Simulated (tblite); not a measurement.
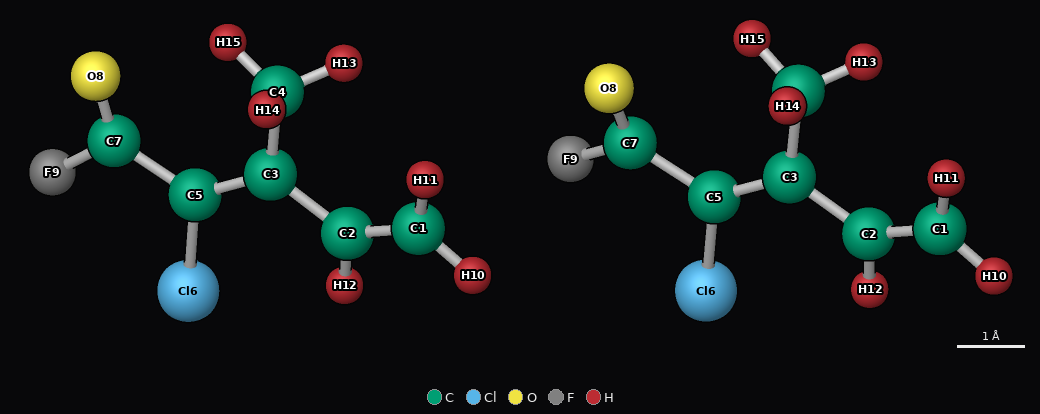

Two geometries of C6H6ClFO, drawn at one scale. One is the start of a relaxation, the other its converged end. Style: ball-and-stick. Shown at a tilt.

These are results of GFN2-xTB geometry optimisation, gas phase (tblite), not measurements. 

### Which geometry has the lower energy?

The left one is the relaxed one. The atom that moves furthest after the best rigid fit is O8 (0.30 Å). Largest moves by element: O 0.30 Å, F 0.22 Å, H 0.11 Å, Cl 0.09 Å, C 0.06 Å. Near-neighbour distances that change, for instance: C3–C4 1.534 → 1.493 Å, C5–C7 1.493 → 1.457 Å, C7–O8 1.218 → 1.189 Å, C2–H12 1.098 → 1.080 Å. Bond angles that change, for instance: C5–C7–F9 116.8° → 112.1°, H13–C4–H15 105.0° → 109.4°, C1–C2–H12 115.1° → 119.0°. After 43 geometry steps the energy has fallen by 0.177 eV. Cost: 0.32 s on 1 thread of Arm Neoverse V1, with other jobs on the host.
